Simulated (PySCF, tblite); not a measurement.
**C₄H₃BF₂: geometry, infrared bands, NMR shifts and spin-spin couplings**

Aim: predict the infrared bands, NMR shifts and spin-spin couplings of C₄H₃BF₂ (`BC#C/C(F)=C/F`).

Computed with tblite 0.8.0 and PySCF 2.14.0, with density-fitted response routines of our own, on a single molecule in the gas phase. Atoms are numbered from 0 throughout.

### Step 1. The starting structure

10 atoms, charge 0, multiplicity 1; geometry from: force field or distance geometry start.

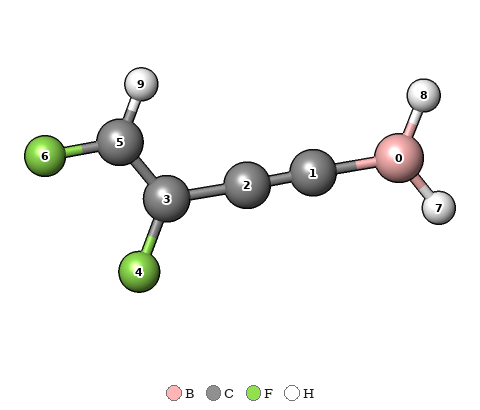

The starting geometry (boron pink, carbon grey, fluorine green, hydrogen white), atoms numbered.

### Step 2. Geometry optimisation with GFN2-xTB

The job: settings as JSON, then the geometry in Å.

```
{"job": {"kind": "relax", "xc": "GFN2-xTB", "basis": "xTB"}, "charge": 0, "multiplicity": 1}
B      2.741700     0.421000     0.391000
C      1.251600     0.020300     0.318100
C      0.104700    -0.308300     0.280900
C     -1.290100    -0.680100     0.209000
F     -1.616100    -2.005500     0.234700
C     -2.249400     0.234600     0.150500
F     -3.546900    -0.131400     0.093100
H      3.581400    -0.399200     0.376500
H      3.034000     1.564000     0.403400
H     -2.001900     1.289200     0.149100
```

The run is started by

```bash
> OMP_NUM_THREADS=1 python probes_run.py task.json out
```

One launch serves the whole session: the jobs run in the order shown.

The log of the run:

```text
step      E/eV     max force
  0    -562.76887    3.261
  1    -562.64504    6.079
  2    -562.85124    0.645
  3    -562.86647    0.374
  4    -562.88214    0.666
  5    -562.89154    0.320
  6    -562.89487    0.215
  7    -562.89865    0.166
  8    -562.90077    0.129
  9    -562.90174    0.086
 10    -562.90246    0.091
 11    -562.90314    0.095
 12    -562.90371    0.077
 13    -562.90405    0.051
 14    -562.90421    0.034
 15    -562.90430    0.031
 16    -562.90438    0.033
 17    -562.90447    0.027
 18    -562.90455    0.028
 19    -562.90461    0.023
 20    -562.90467    0.024
 21    -562.90474    0.029
 22    -562.90482    0.037
 23    -562.90490    0.030
 24    -562.90495    0.025
 25    -562.90501    0.034
 26    -562.90509    0.041
 27    -562.90520    0.046
 28    -562.90530    0.036
 29    -562.90537    0.018
 30    -562.90541    0.017
 31    -562.90545    0.020
 32    -562.90548    0.019
 33    -562.90550    0.011
 34    -562.90552    0.013
 35    -562.90556    0.025
 36    -562.90562    0.044
 37    -562.90572    0.056
 38    -562.90582    0.043
 39    -562.90586    0.016
 40    -562.90586    0.005
```

Hardware: 1 thread of Arm Neoverse N1, shared host.

Step by step: (not every step is listed) (the energy doesn't fall at every step)

| step | energy from step 0 (eV) | largest force (eV/Å) |
| --- | --- | --- |
| 0 | 0.0000 | 3.2609 |
| 1 | 0.1238 | 6.0786 |
| 2 | -0.0824 | 0.6448 |
| 3 | -0.0976 | 0.3739 |
| 4 | -0.1133 | 0.6661 |
| 5 | -0.1227 | 0.3205 |
| 6 | -0.1260 | 0.2147 |
| 7 | -0.1298 | 0.1657 |
| 8 | -0.1319 | 0.1291 |
| 10 | -0.1336 | 0.0912 |
| 12 | -0.1348 | 0.0775 |
| 14 | -0.1353 | 0.0335 |
| 16 | -0.1355 | 0.0327 |
| 18 | -0.1357 | 0.0284 |
| 20 | -0.1358 | 0.0239 |
| 22 | -0.1359 | 0.0368 |
| 24 | -0.1361 | 0.0252 |
| 26 | -0.1362 | 0.0407 |
| 28 | -0.1364 | 0.0359 |
| 30 | -0.1365 | 0.0166 |
| 32 | -0.1366 | 0.0194 |
| 34 | -0.1367 | 0.0132 |
| 35 | -0.1367 | 0.0252 |
| 36 | -0.1368 | 0.0438 |
| 37 | -0.1368 | 0.0561 |
| 38 | -0.1369 | 0.0427 |
| 39 | -0.1370 | 0.0159 |
| 40 | -0.1370 | 0.0052 |

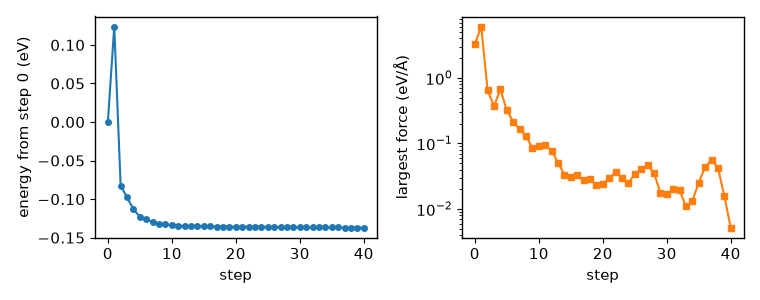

Energy and largest force along the relaxation.

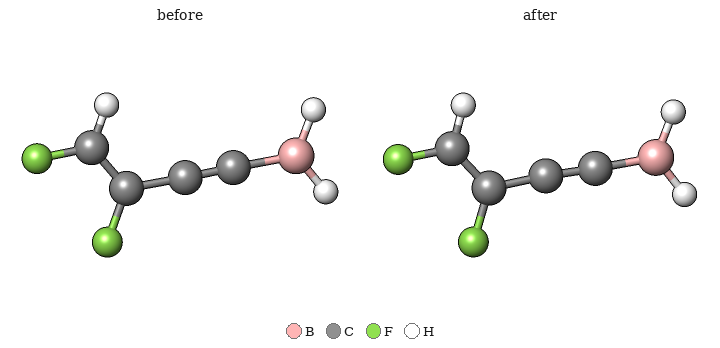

Before and after, at one scale.

Close pairs (by a distance rule), those that changed most:

| bond | before (Å) | after (Å) | change (Å) |
| --- | --- | --- | --- |
| B0–C1 | 1.545 | 1.493 | -0.052 |
| C2–C3 | 1.445 | 1.407 | -0.038 |
| C1–C2 | 1.194 | 1.215 | +0.021 |
| C3–F4 | 1.365 | 1.348 | -0.017 |
| C5–F6 | 1.349 | 1.332 | -0.017 |
| B0–H8 | 1.180 | 1.168 | -0.012 |
| C3–C5 | 1.327 | 1.337 | +0.010 |
| B0–H7 | 1.174 | 1.168 | -0.006 |

The final coordinates are the input of the step that follows.

### Step 3. Infrared spectrum with GFN2-xTB

The job: settings as JSON, then the geometry in Å.

```
{"job": {"kind": "ir", "xc": "GFN2-xTB", "basis": "xTB"}, "charge": 0, "multiplicity": 1}
B      2.723712     0.395053     0.376161
C      1.279875     0.018931     0.317710
C      0.096351    -0.251790     0.268714
C     -1.252001    -0.650170     0.215537
F     -1.486917    -1.977211     0.228384
C     -2.258127     0.227776     0.155019
F     -3.539711    -0.131834     0.102724
H      3.532054    -0.447352     0.398511
H      3.017145     1.525674     0.400419
H     -2.103498     1.295577     0.143057
```

The log of the run:

```text
mode    cm-1     km/mol
  1      90.4      0.58
  2      96.0      1.17
  3     121.8      1.97
  4     210.6      2.77
  5     247.3      6.93
  6     250.2      0.32
  7     393.8      0.28
  8     453.1     11.82
  9     504.7      8.78
 10     552.7      1.88
 11     760.6      3.74
 12     789.2    155.43
 13     791.9     34.85
 14     815.7      8.93
 15     977.1     44.92
 16    1116.5    214.60
 17    1150.9      6.09
 18    1226.1     52.34
 19    1296.6    174.59
 20    1660.3    198.33
 21    2248.7     75.82
 22    2645.3    118.51
 23    2685.6     92.96
 24    3100.9     16.35
```

Hardware: 1 thread of Arm Neoverse N1, shared host.

The strongest bands and the atoms that carry them (share of the mass-weighted mode):

| cm⁻¹ | km/mol | atoms |
| --- | --- | --- |
| 789 | 155.4 | H8 35 %, H7 35 %, B0 27 % |
| 1116 | 214.6 | C5 39 %, F6 32 %, H9 15 %, C3 11 % |
| 1226 | 52.3 | H9 69 %, C3 11 % |
| 1297 | 174.6 | C3 44 %, C1 17 %, B0 14 %, C2 13 % |
| 1660 | 198.3 | C3 48 %, C5 47 % |
| 2249 | 75.8 | C2 51 %, C1 47 % |
| 2645 | 118.5 | H8 55 %, H7 40 % |
| 2686 | 93.0 | H7 52 %, H8 37 %, B0 11 % |

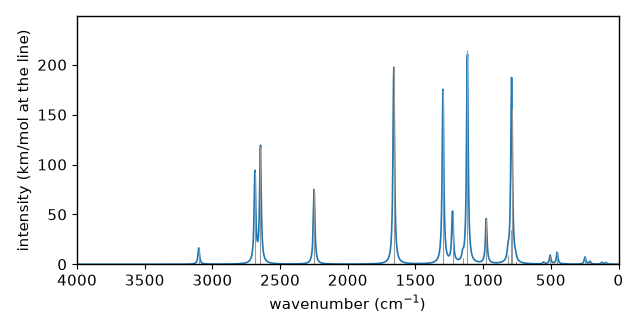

The infrared spectrum from these modes, unscaled. Lines are broadened to a width of 14 cm⁻¹ (Lorentzian).

### Step 4. NMR shieldings: PBE0/pcSseg-1

The job, as its differences from that of step 3:

```diff
@@ -1,2 +1,2 @@
-{"job": {"kind": "ir", "xc": "GFN2-xTB", "basis": "xTB"}, "charge": 0, "multiplicity": 1}
+{"job": {"kind": "nmr", "xc": "PBE0", "basis": "pcSseg-1"}, "charge": 0, "multiplicity": 1}
 B      2.723712     0.395053     0.376161
```

Method: GIAO PBE0/pcSseg-1 NMR shielding, non-relativistic, gas phase.

The log of the run:

```text
coarse grid: 9464 points
cycle   1  E = -378.0596082677  dE =  1.019e+00  |g| = 6.465e-01  |ddm| = 3.107e+00
cycle   2  E = -377.8735707023  dE =  1.860e-01  |g| = 1.133e+00  |ddm| = 2.031e+00
cycle   3  E = -378.1354304832  dE = -2.619e-01  |g| = 1.820e-01  |ddm| = 1.323e+00
cycle   4  E = -378.1418323789  dE = -6.402e-03  |g| = 9.118e-02  |ddm| = 1.840e-01
cycle   5  E = -378.1438282555  dE = -1.996e-03  |g| = 1.972e-02  |ddm| = 7.814e-02
cycle   6  E = -378.1439042070  dE = -7.595e-05  |g| = 7.586e-03  |ddm| = 2.379e-02
cycle   7  E = -378.1439172006  dE = -1.299e-05  |g| = 1.621e-03  |ddm| = 9.747e-03
cycle   8  E = -378.1439178571  dE = -6.565e-07  |g| = 4.004e-04  |ddm| = 2.605e-03
final grid: 95368 points
cycle   9  E = -378.1979980285  dE = -3.332e-05  |g| = 5.648e-03  |ddm| = 5.965e-02
cycle  10  E = -378.1979935130  dE =  4.515e-06  |g| = 8.139e-03  |ddm| = 1.693e-02
cycle  11  E = -378.1980051308  dE = -1.162e-05  |g| = 1.075e-03  |ddm| = 9.945e-03
cycle  12  E = -378.1980053151  dE = -1.842e-07  |g| = 5.030e-04  |ddm| = 1.309e-03
cycle  13  E = -378.1980053758  dE = -6.070e-08  |g| = 1.354e-04  |ddm| = 4.459e-04
cycle  14  E = -378.1980053803  dE = -4.546e-09  |g| = 2.384e-05  |ddm| = 1.316e-04
cycle  15  E = -378.1980053805  dE = -1.730e-10  |g| = 9.249e-06  |ddm| = 3.382e-05
converged SCF energy = -378.1980053805

GIAO shielding tensors (ppm)
atom      isotropic    diamagn.    paramagn.     s11        s22        s33       span
  0 B       37.319     196.744    -159.424    -30.178      1.999    140.136    170.314
  1 C       61.975     253.821    -191.847    -27.387     -6.806    220.117    247.505
  2 C       44.369     266.709    -222.340    -11.454     17.502    127.057    138.511
  3 C       45.090     243.658    -198.569    -30.137     75.548     89.859    119.996
  4 F      305.917     471.476    -165.560    244.070    289.510    384.170    140.101
  5 C       26.563     255.942    -229.379    -52.770     47.124     85.334    138.104
  6 F      283.638     467.525    -183.887    187.852    222.830    440.231    252.379
  7 H       24.982      29.528      -4.546     20.477     27.070     27.400      6.923
  8 H       25.031      30.273      -5.243     20.606     27.068     27.418      6.812
  9 H       24.433      30.363      -5.930     21.922     23.590     27.788      5.866
```

Wall time 27 s (1 thread of Arm Neoverse N1, shared host); peak memory 0.66 GiB.

Shifts follow as δ = σ(reference) − σ, with reference shieldings (ppm) from runs at the same level and on the same kind of geometry: ¹H TMS 31.72, ¹³C TMS 186.9, ¹⁹F CFCl3 170.9, ¹¹B BF3·OEt2 100.1. The references are single molecules in the gas phase, so shifts against H2O, NH3, PH3, H3PO4 or CFCl3 are not on the usual liquid scales and can be off by tens of ppm. Atoms listed in one row are averaged.

| atoms | environment | σ (ppm) | δ (ppm) | δ scaled to CDCl3 |
| --- | --- | --- | --- | --- |
| C5 | alkene CH | 26.6 | 160.4 | 154.6 |
| C2 | alkyne carbon | 44.4 | 142.6 | 137.2 |
| C3 | fully substituted alkene carbon | 45.1 | 141.8 | 136.5 |
| C1 | alkyne carbon | 62.0 | 125.0 | 120.0 |
| H9 | hydrogen on an alkene CH | 24.43 | 7.28 | 6.97 |
| H7, H8 | hydrogen on a boron bonded to C | 25.01 | 6.71 | – |
| B0 | boron bonded to C, 2 H | 37.3 | 62.7 | – |
| F6 | vinylic fluorine | 283.6 | -112.7 | – |
| F4 | vinylic fluorine | 305.9 | -135.0 | – |

The scaled column applies a straight-line fit of computed shieldings to shifts measured in CDCl3, and one for carbons that bear F (root-mean-square error 0.16 ppm for H, 1.9 ppm for C).

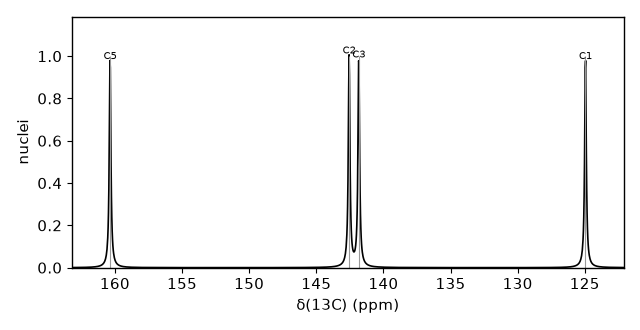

¹³C lines at the computed shifts, without couplings. Lines are broadened to a width of 0.14 ppm (Lorentzian).

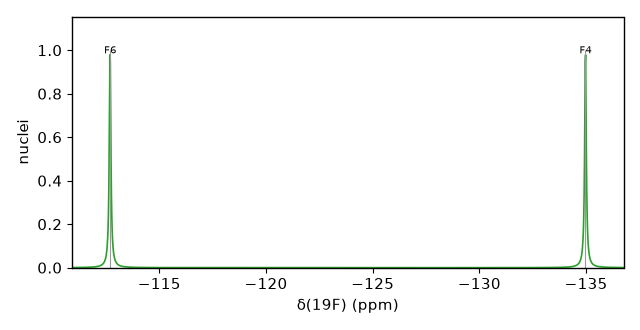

¹⁹F lines at the computed shifts, without couplings. Lines are broadened to a width of 0.09 ppm (Lorentzian).

The run also stored atomic charges by several schemes (e):

| atoms | Mulliken | IAO | Hirshfeld | ESP fit |
| --- | --- | --- | --- | --- |
| B0 | 0.16 | 0.00 | 0.14 | 0.32 |
| C1 | -0.16 | -0.11 | -0.09 | -0.06 |
| C2 | 0.00 | -0.03 | -0.03 | -0.32 |
| C3 | 0.15 | 0.23 | 0.07 | 0.44 |
| F4 | -0.25 | -0.25 | -0.08 | -0.17 |
| C5 | 0.22 | 0.15 | 0.06 | -0.15 |
| F6 | -0.24 | -0.23 | -0.06 | -0.08 |

IAO charges:

| atom | value (e) |
| --- | --- |
| B0 | 0.00 |
| C1 | -0.11 |
| C2 | -0.03 |
| C3 | 0.23 |
| F4 | -0.25 |
| C5 | 0.15 |
| F6 | -0.23 |
| H7 | 0.03 |
| H8 | 0.03 |
| H9 | 0.18 |

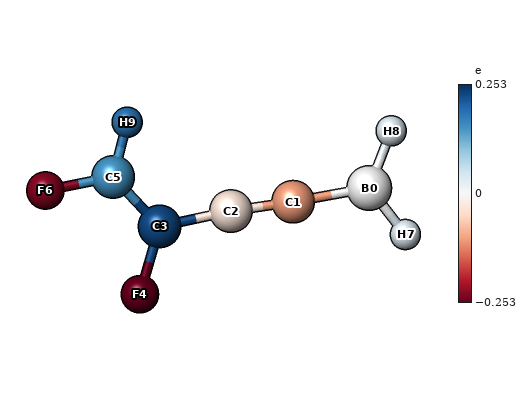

IAO charges, as colours on the atoms.

Mayer bond orders: B0–C1 1.20, C1–C2 2.27, C2–C3 1.04, C3–F4 0.99, C3–C5 1.70, C5–F6 0.97.

The fields below are evaluated on a grid from the run's orbitals.

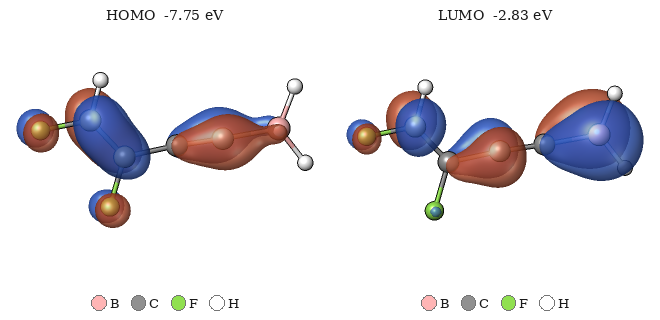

Frontier orbitals at PBE0/pcSseg-1; each surface holds 70 % of the orbital's density, blue and red mark the sign.

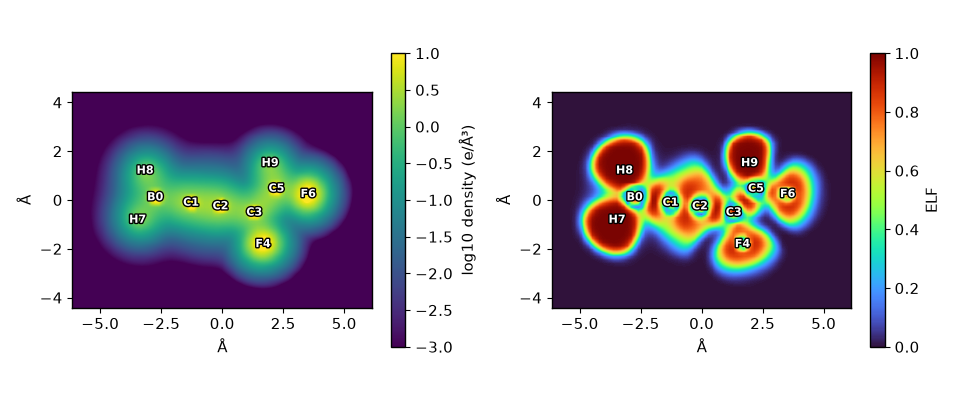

Density (left) and ELF (right) in a plane through or near 10 of the atoms.

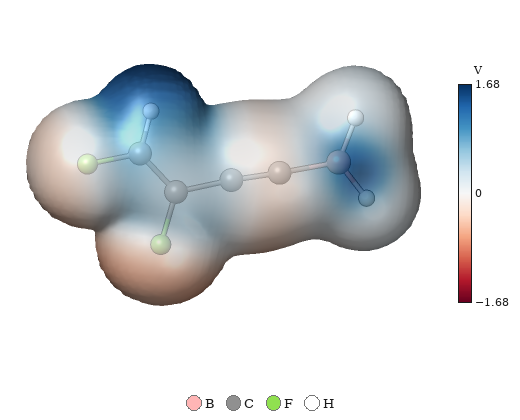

The potential that a unit positive charge feels on the 0.002 e/bohr³ surface, from -0.62 V near F4 to 1.68 V near H9.

(Continued in part 2 of 2.)
